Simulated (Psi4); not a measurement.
**MoH4: optimise calculation**

- system: MoH4, SMILES [H][Mo]([H])([H])[H]
- method: B97-3c/def2-mTZVP, RKS (Psi4 1.11)

The run did not end well. The geometry comes from this level: GFN2-xTB.

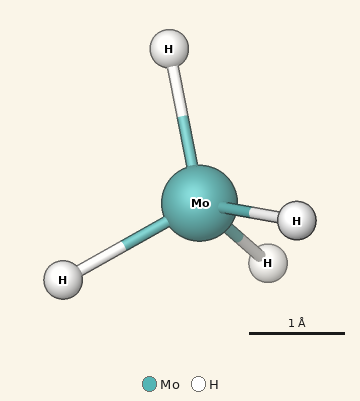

Figure 1. The structure as given in the input (ball-and-stick view, seen at a tilt). Sticks mark near contacts. Bond lengths as drawn: H–Mo 1.67 Å.

**Input file (h4mo.dat)**
```
memory 1600 mb

molecule {
  Mo    -0.001240     0.001980    -0.001290
  H      0.011010    -0.018680     1.672620
  H      1.573510     0.008210    -0.566310
  H     -0.797410     1.371560    -0.539310
  H     -0.785860    -1.363070    -0.565700
  symmetry c1
}

set {
  geom_maxiter 60
  level_shift 0.3
  level_shift_cutoff 1e-09
  d_convergence 1e-06
  maxiter 150
}

opt('b97-3c')
```

Launch command:
```bash
psi4 -i h4mo.dat -o h4mo.out -n 1
```

**What the program printed**
```
Psi4 1.11 release

gradient() will perform analytic gradient computation.

   => Loading Basis Set <=

    Name: DEF2-MTZVP
    Role: ORBITAL
    Keyword: BASIS

    !!!  WARNING: ECP capability is in beta. Please check occupations closely.  !!!

   => B973C: Empirical Dispersion <=

        s6 =       1.000000
        s8 =       1.500000
        a1 =       0.370000
        a2 =       4.100000
        s9 =       1.000000

         ---------------------------------------------------------
                                   SCF
                              RKS Reference
                        1 Threads,   1525 MiB Core
         ---------------------------------------------------------

  ==> Geometry <==

    Molecular point group: c1
    Full point group: C1

    Geometry (in Angstrom), charge = 0, multiplicity = 1:

       Center              X                  Y                   Z               Mass
    ------------   -----------------  -----------------  -----------------  -----------------
         MO          -0.000061396859     0.000097879050    -0.000063868552    97.905404820000
         H            0.012188603141    -0.020562120950     1.673846131448     1.007825032230
         H            1.574688603141     0.006327879050    -0.565083868552     1.007825032230
         H           -0.796231396859     1.369677879050    -0.538083868552     1.007825032230
         H           -0.784681396859    -1.364952120950    -0.564473868552     1.007825032230

  Running in c1 symmetry.

  Rotational constants: A =      2.24477  B =      2.23909  C =      2.23772 [cm^-1]
  Rotational constants: A =  67296.66144  B =  67126.33554  C =  67085.02866 [MHz]
  Nuclear repulsion =   18.873028301079792

  Charge       = 0
  Multiplicity = 1
  Electrons    = 18
  Nalpha       = 9
  Nbeta        = 9

  ==> Algorithm <==

  SCF Algorithm Type is DF.
  DIIS enabled.
  MOM disabled.
  Fractional occupation disabled.
  Guess Type is SAD.
  Energy threshold   = 1.00e-08
  Density threshold  = 1.00e-06
  Integral threshold = 1.00e-12

  ==> Primary Basis <==

  Basis Set: DEF2-MTZVP
    Blend: DEF2-MTZVP
    Number of shells: 25
    Number of basis functions: 45
    Number of Cartesian functions: 48
    Spherical Harmonics?: true
    Max angular momentum: 2

  Core potential: DEF2-MTZVP
    Number of shells: 4
    Number of ECP primitives: 14
    Number of ECP core electrons: 28
    Max angular momentum: 3

  ==> DFT Potential <==

   => LibXC <=

    Version 7.1.2

   => Composite Functional: B973C <=

    Deriv               =              1
    GGA                 =           TRUE
    Meta                =          FALSE

    Exchange Hybrid     =          FALSE
    MP2 Hybrid          =          FALSE

   => Exchange-Correlation Functionals <=

   => LibXC Density Thresholds  <==

    XC_GGA_XC_B97_3C:  1.00E-14

   => Molecular Quadrature <=

    Radial Scheme          =       TREUTLER
    Pruning Scheme         =           NONE
    Nuclear Scheme         =       TREUTLER

    Blocking Scheme        =         OCTREE
    BS radius alpha        =              1
    Pruning alpha          =              1
    Radial Points          =             75
    Spherical Points       =            302
    Total Points           =         110094
    Total Blocks           =            874
    Max Points             =            256
    Max Functions          =             45
    Weights Tolerance      =       1.00E-15

   => Loading Basis Set <=

    Name: (DEF2-MTZVP AUX)
    Role: JKFIT
    Keyword: DF_BASIS_SCF

  ==> Integral Setup <==

  DFHelper Memory: AOs need 0.006 GiB; user supplied 0.985 GiB.
  SCF_SUBTYPE=INCORE selected. In-core MEM_DF algorithm will be used.
  Using in-core AOs.

  ==> MemDFJK: Density-Fitted J/K Matrices <==

    J tasked:                   Yes
    K tasked:                    No
    wK tasked:                   No
    Memory [MiB]:              1008
    Algorithm:                 Core
    Schwarz Cutoff:           1E-12
    Mask sparsity (%):       0.0000
    Fitting Condition:        1E-10

   => Auxiliary Basis Set <=

  Basis Set: (DEF2-MTZVP AUX)
    Blend: DEF2-UNIVERSAL-JKFIT
    Number of shells: 73
    Number of basis functions: 327
    Number of Cartesian functions: 464
    Spherical Harmonics?: true
    Max angular momentum: 6

  Cached 100.0% of DFT collocation blocks in 0.133 [GiB].

  Minimum eigenvalue in the overlap matrix is 1.5602902781E-02.
  Reciprocal condition number of the overlap matrix is 3.1566349384E-03.
    Using symmetric orthogonalization.

  ==> Pre-Iterations <==

  SCF Guess: Superposition of Atomic Densities via on-the-fly atomic UHF (no occupation information).

   -------------------------
    Irrep   Nso     Nmo
   -------------------------
     A         45      45
   -------------------------
    Total      45      45
   -------------------------

  ==> Iterations <==

                           Total Energy        Delta E     RMS |[F,P]|

   @DF-RKS iter SAD:   -70.44267648139537   -7.04427e+01   0.00000e+00
   @DF-RKS iter   1:   -70.54480012139766   -1.02124e-01   6.29615e-03 ADIIS/DIIS/SHIFT
   @DF-RKS iter   2:   -70.56297967417620   -1.81796e-02   6.46051e-03 ADIIS/DIIS/SHIFT
   @DF-RKS iter   3:   -70.59690429763536   -3.39246e-02   1.57184e-03 ADIIS/DIIS/SHIFT
   @DF-RKS iter   4:   -70.60013540251622   -3.23110e-03   2.86862e-04 ADIIS/DIIS/SHIFT
   @DF-RKS iter   5:   -70.60029634544664   -1.60943e-04   1.11592e-04 ADIIS/DIIS/SHIFT
   @DF-RKS iter   6:   -70.60032923558258   -3.28901e-05   5.46541e-05 DIIS/SHIFT
   @DF-RKS iter   7:   -70.60033970093161   -1.04653e-05   3.22838e-05 DIIS/SHIFT
   @DF-RKS iter   8:   -70.60034391613405   -4.21520e-06   2.42889e-05 DIIS/SHIFT
   @DF-RKS iter   9:   -70.60034613045148   -2.21432e-06   1.76965e-05 DIIS/SHIFT
[... 131 lines of further cycles ...]
   @DF-RKS iter 141:   -70.59483990080811    7.48359e-04   1.29545e-03 ADIIS/DIIS/SHIFT
   @DF-RKS iter 142:   -70.59383327665978    1.00662e-03   1.48144e-03 ADIIS/DIIS/SHIFT
   @DF-RKS iter 143:   -70.59308657025430    7.46706e-04   1.59899e-03 ADIIS/DIIS/SHIFT
   @DF-RKS iter 144:   -70.59243413937621    6.52431e-04   1.71612e-03 ADIIS/DIIS/SHIFT
   @DF-RKS iter 145:   -70.59080554577555    1.62859e-03   2.05415e-03 ADIIS/DIIS/SHIFT
   @DF-RKS iter 146:   -70.58943655524158    1.36899e-03   2.29912e-03 ADIIS/DIIS/SHIFT
   @DF-RKS iter 147:   -70.59033097849938   -8.94423e-04   2.14588e-03 ADIIS/DIIS/SHIFT
   @DF-RKS iter 148:   -70.59089238466252   -5.61406e-04   2.11591e-03 ADIIS/DIIS/SHIFT
   @DF-RKS iter 149:   -70.59406925699652   -3.17687e-03   1.51267e-03 ADIIS/DIIS/SHIFT
   @DF-RKS iter 150:   -70.59569587138671   -1.62661e-03   1.26753e-03 ADIIS/DIIS/SHIFT

PsiException: Could not converge SCF iterations in 150 iterations.

  Failed to converge.

psi4.driver.p4util.exceptions.SCFConvergenceError: Could not converge SCF iterations in 150 iterations.

Printing out the relevant lines from the Psithon --> Python processed input file:
    core.set_global_option("GEOM_MAXITER", 60)
    core.set_global_option("LEVEL_SHIFT", 0.3)
    core.set_global_option("LEVEL_SHIFT_CUTOFF", 1e-09)
    core.set_global_option("D_CONVERGENCE", 1e-06)
    core.set_global_option("MAXITER", 150)
--> opt('b97-3c')

!-------------------------------------------------------!
!                                                       !
!  Could not converge SCF iterations in 150 iterations. !
!                                                       !
!-------------------------------------------------------!

    Psi4 run time: 0:00:27.42
```

**Outcome**

- outcome: not converged
- hardware: 1 thread of Intel Xeon (Sapphire Rapids), 192 GiB of memory available, shared host
- wall time: 29 s
- peak memory: 0.36 GiB

**Diagnosis**

The run did not converge: “Could not converge SCF iterations in 150 iterations.” Its last values aren't those of a finished run. Also noted for this run: occupations held by overlap or a lasting level shift; may not be the lowest state.
